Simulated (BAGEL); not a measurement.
**ROHF/cc-pVDZ (density fitting with qzvpp-jkfit) run of C4H7 (SMILES [CH2]/C=C\C)**

Aim: the energy change on altering one bond length of C4H7 at ROHF/cc-pVDZ (density fitting with qzvpp-jkfit), from 2 runs. 

Program for the calculation: BAGEL 1.2.2.

## (1) The molecule

C4H7: 11 atoms, total charge 0, spin state doublet. As SMILES, `[CH2]/C=C\C`. The shape is that of a GFN2-xTB optimisation.

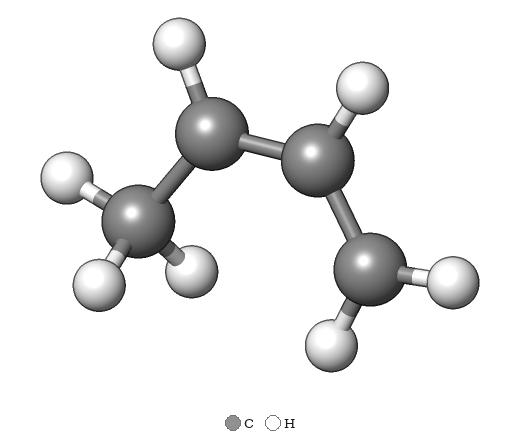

Viewed from a chosen angle; carbon grey, hydrogen white.

## (2) The energy at ROHF/cc-pVDZ (density fitting with qzvpp-jkfit)

Input file hf.json:

```json
{ "bagel" : [

{
  "title" : "molecule",
  "basis" : "cc-pvdz.json",
  "df_basis" : "qzvpp-jkfit",
  "angstrom" : "true",
  "geometry" : [
    { "atom" : "C", "xyz" : [   -0.403440,    1.595800,   -0.338920 ] },
    { "atom" : "C", "xyz" : [   -0.459790,    0.729200,    0.718940 ] },
    { "atom" : "C", "xyz" : [   -0.039500,   -0.586960,    0.711830 ] },
    { "atom" : "C", "xyz" : [    0.545850,   -1.270040,   -0.471870 ] },
    { "atom" : "H", "xyz" : [   -0.009580,    1.300750,   -1.294210 ] },
    { "atom" : "H", "xyz" : [   -0.751130,    2.608260,   -0.246530 ] },
    { "atom" : "H", "xyz" : [   -0.867740,    1.104130,    1.649980 ] },
    { "atom" : "H", "xyz" : [   -0.123830,   -1.160450,    1.622100 ] },
    { "atom" : "H", "xyz" : [   -0.076890,   -1.123100,   -1.354840 ] },
    { "atom" : "H", "xyz" : [    0.653630,   -2.336400,   -0.292380 ] },
    { "atom" : "H", "xyz" : [    1.532420,   -0.861190,   -0.704090 ] }
  ]
},
{ "title" : "rohf", "nopen" : 1 },
{ "title" : "print", "file" : "orbitals.molden", "orbitals" : "true" }

]}
```

The basis set cc-pVDZ is read from a file made from the Basis Set Exchange's data (not shown).

Command:

```bash
BAGEL_NUM_THREADS=1 BAGEL hf.json > hf.out
```

Output:

```text
* using 1 threads per process

  ===============================================================
  ===============================================================

  *** Geometry ***

  { "atom" : "C", "xyz" : [     -0.762391,      3.015625,     -0.640466 ] },
  { "atom" : "C", "xyz" : [     -0.868877,      1.377988,      1.358600 ] },
  { "atom" : "C", "xyz" : [     -0.074644,     -1.109194,      1.345164 ] },
  { "atom" : "C", "xyz" : [      1.031507,     -2.400028,     -0.891705 ] },
  { "atom" : "H", "xyz" : [     -0.018104,      2.458061,     -2.445702 ] },
  { "atom" : "H", "xyz" : [     -1.419430,      4.928897,     -0.465874 ] },
  { "atom" : "H", "xyz" : [     -1.639791,      2.086503,      3.118010 ] },
  { "atom" : "H", "xyz" : [     -0.234005,     -2.192933,      3.065325 ] },
  { "atom" : "H", "xyz" : [     -0.145301,     -2.122351,     -2.560277 ] },
  { "atom" : "H", "xyz" : [      1.235182,     -4.415156,     -0.552518 ] },
  { "atom" : "H", "xyz" : [      2.895854,     -1.627413,     -1.330537 ] },

  Number of auxiliary basis functions:      426

  Since a DF basis is specified, we compute 2- and 3-index integrals:
    o Being stored without compression. Storage requirement is 0.028 GB

  Number of basis functions:       91
  Number of electrons      :       31

    * METHOD: MOLECULE                             0.18

  *** Open-shell HF ***

  === Nuclear Repulsion ===
   111.8770026680

      * DIIS with orbital gradients will be used.

  === ROHF iteration (cc-pvdz.json) ===
      0       -155.34907577          0.02759434           0.10
      1       -155.47675221          0.01068772           0.10
      2       -155.49175028          0.00423125           0.10
      3       -155.49413405          0.00096834           0.10
      4       -155.49436331          0.00025087           0.10
      5       -155.49442373          0.00022377           0.10
      6       -155.49446610          0.00019936           0.10
      7       -155.49451635          0.00019474           0.10
      8       -155.49457250          0.00016978           0.10
      9       -155.49370321          0.00012115           0.10
     10       -155.49534374          0.00008781           0.10
     11       -155.49468819          0.00002567           0.10
     12       -155.49504067          0.00000975           0.10
     13       -155.49500539          0.00000301           0.10
     14       -155.49500856          0.00000137           0.10
     15       -155.49500726          0.00000051           0.10
     16       -155.49500746          0.00000014           0.10
     17       -155.49500774          0.00000013           0.10
     18       -155.49500772          0.00000005           0.10
     19       -155.49500775          0.00000002           0.10
     20       -155.49500778          0.00000002           0.10
     21       -155.49500778          0.00000001           0.10
     22       -155.49500779          0.00000001           0.10
    * SCF iteration converged.

    * S^2 (ROHF) is 0.7500

    * Permanent dipole moment:
           (   -0.055256,     0.166988,    -0.024398) a.u.

    * METHOD: ROHF                                 2.45

    * METHOD: PRINT                                0.01

  ===============================================================
```

Run time: 2.8 s. Hardware: 1 thread of Arm Neoverse V2, shared host; peak memory 0.11 GiB.

## (3) The distorted shape

Input file input.json:

```json
{ "bagel": [

{
  "title": "molecule",
  "basis": "cc-pvdz.json",
  "df_basis": "qzvpp-jkfit",
  "angstrom": true,
  "geometry": [
    { "atom": "C", "xyz": [   -0.462524,    1.640061,   -0.195615 ] },
    { "atom": "C", "xyz": [   -0.518874,    0.773461,    0.862245 ] },
    { "atom": "C", "xyz": [   -0.098584,   -0.542699,    0.855135 ] },
    { "atom": "C", "xyz": [    0.486766,   -1.225779,   -0.328565 ] },
    { "atom": "H", "xyz": [   -0.009580,    1.300750,   -1.294210 ] },
    { "atom": "H", "xyz": [   -0.810214,    2.652521,   -0.103225 ] },
    { "atom": "H", "xyz": [   -0.926824,    1.148391,    1.793285 ] },
    { "atom": "H", "xyz": [   -0.182914,   -1.116189,    1.765405 ] },
    { "atom": "H", "xyz": [   -0.135974,   -1.078839,   -1.211535 ] },
    { "atom": "H", "xyz": [    0.594546,   -2.292139,   -0.149075 ] },
    { "atom": "H", "xyz": [    1.473336,   -0.816929,   -0.560785 ] }
  ]
},
{ "title": "rohf", "nopen": 1 },
{ "title": "print", "file": "orbitals.molden", "orbitals": true }

]}
```

The basis set cc-pVDZ is read from a file made from the Basis Set Exchange's data (not shown).

Command:

```bash
BAGEL_NUM_THREADS=1 BAGEL input.json > input.out
```

Output:

```text
* using 1 threads per process

  ===============================================================
  ===============================================================

  *** Geometry ***

  { "atom" : "C", "xyz" : [     -0.874044,      3.099266,     -0.369659 ] },
  { "atom" : "C", "xyz" : [     -0.980530,      1.461629,      1.629407 ] },
  { "atom" : "C", "xyz" : [     -0.186297,     -1.025552,      1.615971 ] },
  { "atom" : "C", "xyz" : [      0.919854,     -2.316387,     -0.620898 ] },
  { "atom" : "H", "xyz" : [     -0.018104,      2.458061,     -2.445702 ] },
  { "atom" : "H", "xyz" : [     -1.531083,      5.012538,     -0.195067 ] },
  { "atom" : "H", "xyz" : [     -1.751444,      2.170144,      3.388818 ] },
  { "atom" : "H", "xyz" : [     -0.345657,     -2.109292,      3.336132 ] },
  { "atom" : "H", "xyz" : [     -0.256954,     -2.038710,     -2.289469 ] },
  { "atom" : "H", "xyz" : [      1.123529,     -4.331515,     -0.281711 ] },
  { "atom" : "H", "xyz" : [      2.784202,     -1.543772,     -1.059730 ] },

  Number of auxiliary basis functions:      426

  Since a DF basis is specified, we compute 2- and 3-index integrals:
    o Being stored without compression. Storage requirement is 0.028 GB

  Number of basis functions:       91
  Number of electrons      :       31

    * METHOD: MOLECULE                             0.18

  *** Open-shell HF ***

  === Nuclear Repulsion ===
   111.3479383649

      * DIIS with orbital gradients will be used.

  === ROHF iteration (cc-pvdz.json) ===
      0       -155.33789074          0.02722098           0.11
      1       -155.46383574          0.01064389           0.10
      2       -155.47886227          0.00431061           0.11
      3       -155.48130378          0.00093072           0.11
      4       -155.48153723          0.00025331           0.11
      5       -155.48159984          0.00021415           0.11
      6       -155.48165663          0.00021077           0.10
      7       -155.48172098          0.00020150           0.11
      8       -155.48173244          0.00015839           0.10
      9       -155.48095795          0.00015781           0.10
     10       -155.48262588          0.00006719           0.10
     11       -155.48207496          0.00001679           0.10
     12       -155.48218762          0.00001146           0.10
     13       -155.48224860          0.00000294           0.11
     14       -155.48223427          0.00000064           0.10
     15       -155.48223098          0.00000021           0.10
     16       -155.48223122          0.00000009           0.10
     17       -155.48223144          0.00000004           0.11
     18       -155.48223140          0.00000001           0.11
     19       -155.48223140          0.00000001           0.10
    * SCF iteration converged.

    * S^2 (ROHF) is 0.7500

    * Permanent dipole moment:
           (   -0.042439,     0.163688,    -0.061349) a.u.

    * METHOD: ROHF                                 2.23

    * METHOD: PRINT                                0.01

  ===============================================================
```

Run time: 2.6 s. Hardware: 1 thread of Arm Neoverse V2, shared host; peak memory 0.11 GiB.

## (4) Results

Level: ROHF/cc-pVDZ (density fitting with qzvpp-jkfit).

| quantity | value |
| --- | --- |
| first shape: total energy | -155.49501 Eh |
| first shape: dipole moment | 0.45 D |
| first shape: ⟨S²⟩ | 0.750 |
| distorted shape: total energy | -155.48223 Eh |
| distorted shape: dipole moment | 0.46 D |
| distorted shape: ⟨S²⟩ | 0.750 |
| energy change with the C1–H5 bond stretched from 1.075 to 1.236 Å | 0.348 eV |

**Reading.** With the C1–H5 bond stretched from 1.075 to 1.236 Å the energy rises by 0.35 eV (33.5 kJ/mol). The first shape isn't relaxed at this level, so the change isn't measured from a minimum.
